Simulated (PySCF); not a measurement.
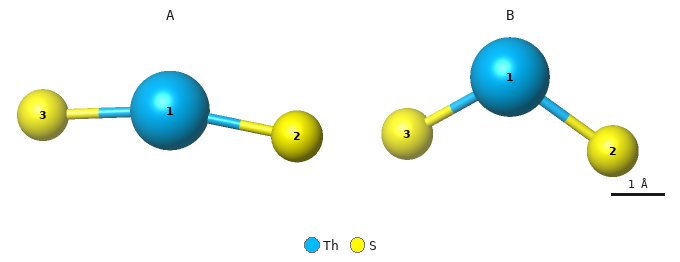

Two geometries of ThS$_{2}$, drawn at one scale. One is the start of a relaxation, the other its converged end. A ball-and-stick model, seen at a tilt.

Theory: PySCF, RKS BP86, Th Stuttgart RSC 1997 with ECP60, S def2-SVP; non-relativistic Hamiltonian with scalar-relativistic core potentials; density fitting. Set-up: symmetry kept (C2v).

Question: Which one is relaxed?

Answer: Structure B is the relaxed one. The start is a saddle point found before, displaced along its imaginary mode. Th1 moves most after the best rigid fit: 0.70 Å. By element the largest moves are Th 0.70 Å, S 0.59 Å. Some distances before and after: Th1–S2 2.480 → 2.417 Å. Among the angles between lasting bonds that change: S2–Th1–S3 165.2° → 110.8°. Over 8 geometry steps the energy falls by 63.1 kJ/mol. Largest force component: 0.46 eV/Å at the start, 0.0046 eV/Å at the end. The forces were under the threshold at step 6 (counted from 0), but the run went on from there. Cost: 48 s on 2 threads of Arm Neoverse V2 (shared host), peak memory 0.85 GiB.
